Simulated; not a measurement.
System: RbGdS₂, space group R-3m, 4 atoms in the cell, NaFeO2 type.

```yaml
crystal:
  lattice:
    - [2.05364, 1.18567, 7.64345]
    - [-2.05364, 1.18567, 7.64345]
    - [0.00000, -2.37134, 7.64345]
  atoms:
    - { symbol: Rb, position: [0.50000, 0.50000, 0.50000] }
    - { symbol: Gd, position: [0.00000, 0.00000, 0.00000] }
    - { symbol: S, position: [0.26818, 0.26818, 0.26818] }
    - { symbol: S, position: [0.73182, 0.73182, 0.73182] }
```

Computed with an electronic-structure code: DFT PBEsol+U by linear response, scalar-relativistic, plane waves, PAW, spin-polarised, 6×6×6 k mesh, Gaussian smearing of 0.05 eV.

What does the calculation give for the electronic structure?

There is a gap; over the k points computed it is 1.92 eV. By projected weight, the top eV of the valence band is S 3p almost alone; the bottom eV of the conduction band is Gd 5d (80 %). The gap is of charge-transfer type, from anion p to metal d states. The upper group of valence states starts about 2.9 eV under the valence-band top, with a gap beneath it; it holds about 12 electrons a cell. The two spin channels differ: the cell has a net moment of 7.0 μB, with spin up in the majority.

Spin-orbit coupling is left out, which matters for Gd.

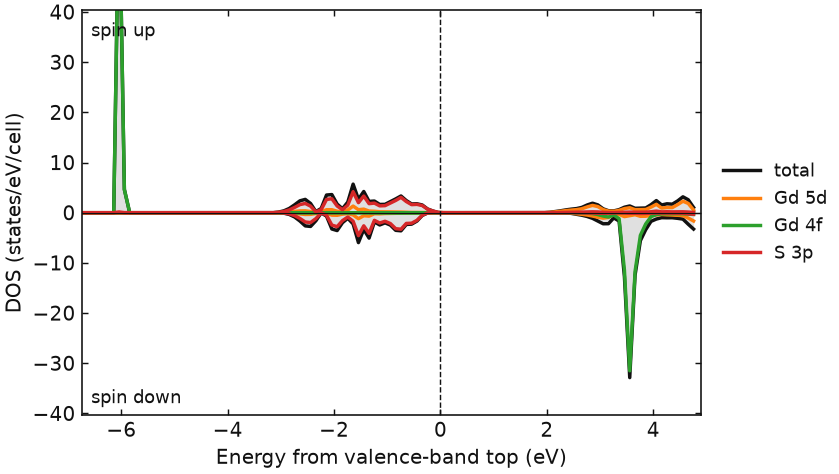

Density of states. Energies are counted from the top of the valence band. The partial curves are projected on Löwdin-orthogonalised atomic shells. Spin-down states are drawn negative.

The run behind this (4 atoms in its input) needed 6.2 min (wall time) on 4 threads of Arm Neoverse V1, with a peak memory of 1.2 GiB. Launch command: `dft run input.yaml --threads 4 --pin off --max-ram 6144MiB --backend cpu --events-out ev --progress --plain --runs-dir out`. The host was shared, and the program was a development build.
